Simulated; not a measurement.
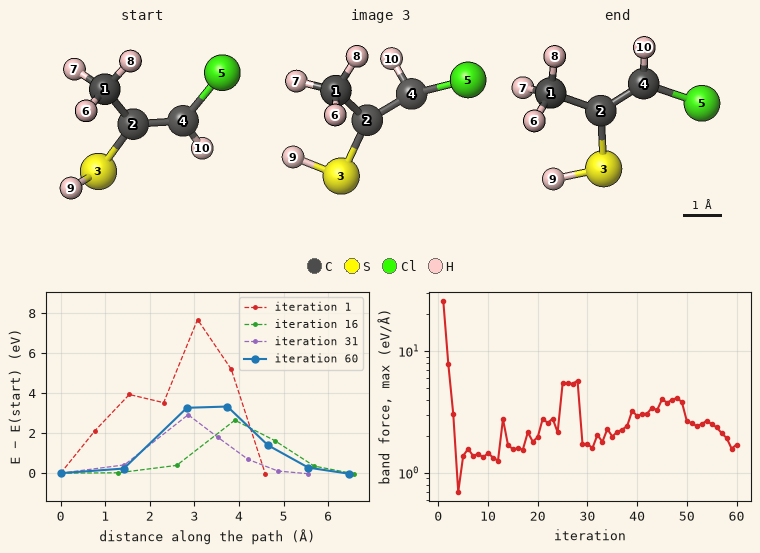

A nudged-elastic-band calculation for C$_{3}$H$_{5}$ClS. Images are numbered from 0 (start) to 6 (end). The plot follows the band through its iterations. The picture is a ball-and-stick view, seen at a tilt.

Computed with RKS PBE-D4/def2-SVP. Run with 5 movable images; climbing image; force threshold 0.05 eV/Å; iteration limit 60; starting path through a guess of the saddle point.

> Judge this run.

The result isn't final. The band hadn't converged when the run stopped after 60 iterations. The largest component of the band force went from 26 to 1.7 eV/Å. The barrier read from it is provisional: over the last two iterations the highest image moved from 3.81 eV to 3.33 eV. The first iteration put the highest image at 7.69 eV. The energy climbs by 3.33 eV to image 3 and then falls by 3.36 eV, so the end point sits at −0.03 eV.

The PBE-D4/def2-SVP path search behind this (10 atoms in its input) lasted 8.5 min of wall time on 2 threads of Arm Neoverse V2, with a peak memory of 0.2 GiB. The host was shared with other jobs. The program was a development build.
